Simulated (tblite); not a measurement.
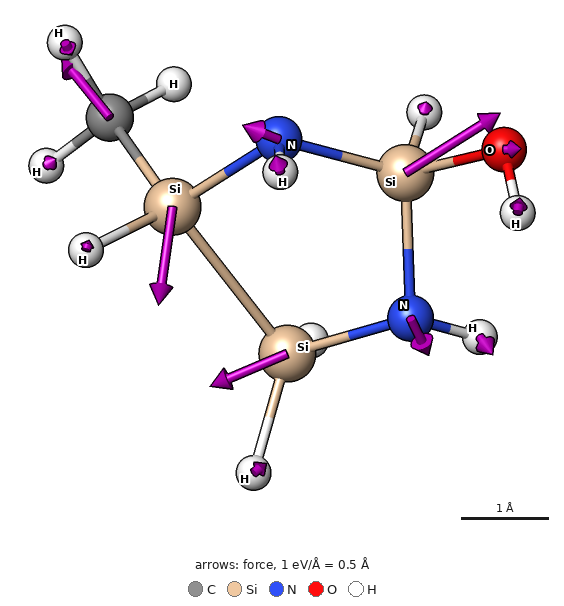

Starting geometry of CH10N2OSi3 with the computed forces as purple arrows. Style: ball-and-stick. Shown at a tilt.

Level of theory: GFN2-xTB geometry optimisation, gas phase (tblite 0.8.0). 

Question: Is this structure relaxed? If not, where do the atoms go?

Answer: It isn't relaxed: the largest force vector, on a Si atom, is 2.68 eV/Å. The final displacements have little in common with the starting forces (cosine between the two patterns 0.15). The atom that moves furthest after the best rigid fit is an H atom (1.46 Å). By element the largest moves are H 1.46 Å, O 0.51 Å, N 0.41 Å, Si 0.35 Å, C 0.31 Å. Near-neighbour distances that change, for instance: Si–Si 2.717 → 3.048 Å, C–Si 1.820 → 1.904 Å, N–Si 1.688 → 1.730 Å, Si–Si 2.338 → 2.299 Å. Among the angles between lasting bonds that change: Si–N–Si 105.6° → 123.2°, Si–N–Si 106.6° → 123.0°, O–Si–H 114.2° → 101.0°. Among other motions, torsion angles change about O–Si by about 30°. After 127 geometry steps the energy has fallen by 1.091 eV. Cost: 0.88 s on 1 thread of Intel(R) Xeon(R) 6975P-C, with other jobs on the host.
